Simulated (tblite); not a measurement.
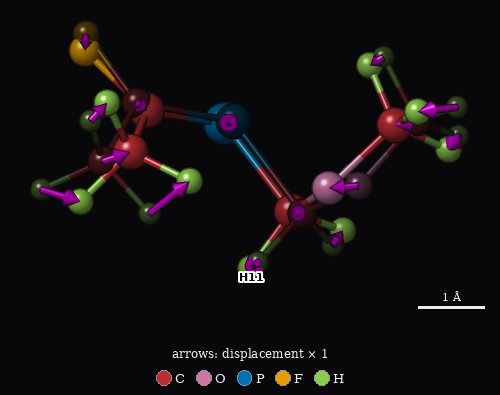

This is a relaxation of C4H8FOP. The starting structure is drawn faded, the final one solid; purple arrows show the displacements, at their true length. The two geometries are superimposed by the best rigid fit.

Style: ball-and-stick. Shown face on.

Theory: GFN2-xTB geometry optimisation, gas phase (tblite 0.8.0). 

> Which element moves most?

Hydrogen: up to 0.86 Å, against 0.58 Å for phosphorus.

> Describe the change and its energy.

An H atom moves most after the best rigid fit: 0.86 Å. By element the largest moves are H 0.86 Å, P 0.58 Å, C 0.47 Å, O 0.46 Å, F 0.26 Å. Among the contacts that change: C–O 1.347 → 1.401 Å, C–H 1.129 → 1.093 Å, C–P 1.860 → 1.895 Å, C–F 1.380 → 1.358 Å. Bond angles that change, for instance: C–P–C 120.5° → 100.0°, P–C–C 120.9° → 132.9°, C–C–F 119.0° → 112.2°. Groups turn about C–P by about 35°. Over 101 geometry steps the energy falls by 19.3 kcal/mol.
